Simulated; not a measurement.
```sh
dft run in.yaml --threads 2 --pin off --events-out ev --progress --plain --max-ram 4352MiB
```

```yaml
crystal:
  periodic: [false, false, false]
  atoms:
    - {symbol: B, position_ang: [-1.086892, 0.317582, -0.648015]}
    - {symbol: Al, position_ang: [0.768142, -0.437523, -0.506408]}
    - {symbol: O, position_ang: [2.416282, -0.626928, -0.814005]}
    - {symbol: Al, position_ang: [-0.998346, -0.029638, 1.354114]}
    - {symbol: H, position_ang: [-1.776037, 0.954003, -1.377518]}
    - {symbol: H, position_ang: [0.411345, -1.080350, 1.156486]}
    - {symbol: H, position_ang: [3.066417, -1.057389, -0.263012]}
    - {symbol: H, position_ang: [-1.588749, -0.816125, -0.281073]}
    - {symbol: H, position_ang: [-1.627900, -0.284141, 2.790668]}
basis:
  gaussian: {orbitals: def2-TZVPP}
hamiltonian: {xc: {name: wB97M-V}}
```

Work out the structure from the coordinates.

It has 9 atoms: 2 aluminium, 1 boron, 5 hydrogen and 1 oxygen (Al2BH5O). The point group is C1. Coordination, clear cases only: 1 O bent.

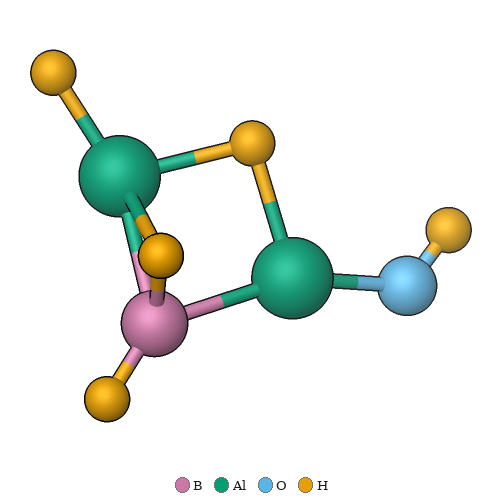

Cost: the wB97M-V/def2-TZVPP run behind this (9 atoms in its input) needed 14 s on 2 threads of Arm Neoverse V1. The host was shared, so the time is rough. The program was a development build.
